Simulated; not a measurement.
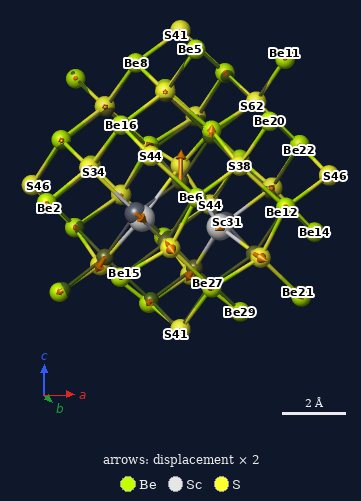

A relaxation of a defect cell of composition Be30Sc2S32. The starting structure is drawn faded, the final one solid; orange arrows show the displacements, magnified 2 times.

Style: ball-and-stick. Shown: the atoms within 5.8 Å of the atom that moves most (axes of the cell of the calculation (origin shifted)), from a free direction.

The atoms of the start lie slightly off their symmetric places, so part of the fall in energy undoes that.

Method: DFT, PBEsol, PAW, plane waves. (plane-wave cutoff 420 eV; k-point mesh 1 × 1 × 1; mesh shifted by (0.25, 0.25, 0.25); collinear spin; atoms relaxed in a fixed cell; force threshold 0.03 eV/Å; at most 80 steps)

> Atoms of which element are displaced furthest, and by how much?

Sulfur: up to 0.52 Å, against 0.26 Å for scandium.

> What did the optimiser do to the structure, and how much energy did it gain?

An S atom moves most: 0.52 Å along +c. By element the largest moves are S 0.52 Å, Sc 0.26 Å, Be 0.20 Å. The cell doesn't change. Near-neighbour distances that change, for instance: Sc–Sc 3.428 → 3.006 Å, S–Sc 2.114 → 2.481 Å, S–Sc 2.071 → 2.389 Å, S–Sc 2.103 → 2.385 Å. Bond angles that change, for instance: Sc–S–Sc 110.3° → 78.3°, Be–S–Be 107.9° → 127.2°, S–Sc–S 110.3° → 93.2°. After 7 geometry steps the energy has fallen by 6.717 eV per cell of the calculation. The largest force component goes from 7.1 to 0.028 eV/Å. Cost: 7.5 s on 1 × NVIDIA GB200 with 8 threads of Arm Neoverse-V2, peak memory 1.8 GiB.
